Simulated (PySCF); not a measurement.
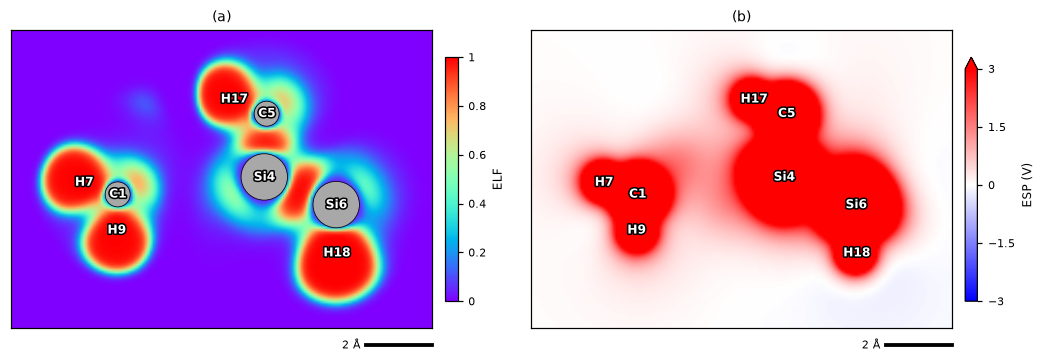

Figure. C2H14Si4. (a) ELF; (b) molecular electrostatic potential on the plane of atoms Si4, Si6 and H18. Grey discs cover the atomic cores in the ELF map.

Geometry: GFN2-xTB.

Theory: mPW1PW91/pcSseg-1, SCF density, in a dichloromethane solvent model, non-relativistic (PySCF 2.14.0).

```xyz
20

C     3.2001    0.8019    0.3390
Si    2.5082   -0.9388    0.0154
Si    0.4773   -0.7502   -1.0924
Si   -1.2230    0.4196   -0.0019
C    -1.5705   -0.4928    1.6404
Si   -3.2372    0.7729   -1.1055
H     4.1332    0.7662    0.8934
H     2.5000    1.4012    0.9147
H     3.3927    1.3285   -0.5917
H     3.5537   -1.7018   -0.6847
H     2.3565   -1.5985    1.3233
H    -0.0116   -2.0991   -1.4326
H     0.6813   -0.1307   -2.4151
H    -0.6801    1.7342    0.4204
H    -2.2931    0.0417    2.2504
H    -1.9696   -1.4870    1.4581
H    -0.6667   -0.6085    2.2322
H    -3.0383    1.5381   -2.3394
H    -3.8718   -0.4901   -1.4971
H    -4.2462    1.5040   -0.3301
```

Read the bonding off the picture.

- The section cuts through C, Si and H sites.
- C–Si (1.91 Å): the ELF peaks at about 0.95 between the atoms; a shared electron pair.
- Si–Si (2.32 Å): the ELF peaks at about 1 between the atoms, as expected for a shared electron pair.
- C–H (1.09 Å): the ELF climbs to about 1 towards the hydrogen, as it does in any bond to H: an ordinary covalent bond to hydrogen.
- Si–H (1.47 Å): the ELF climbs to about 1 towards the hydrogen.
- The potential has no marked negative region in this plane.

Timing: the mPW1PW91/pcSseg-1 NMR shielding run behind this (20 atoms in its input) took 44 s (wall time) on one thread of Arm Neoverse V1, with a peak memory of 1.1 GiB. The host was shared with other jobs, which can slow a run.
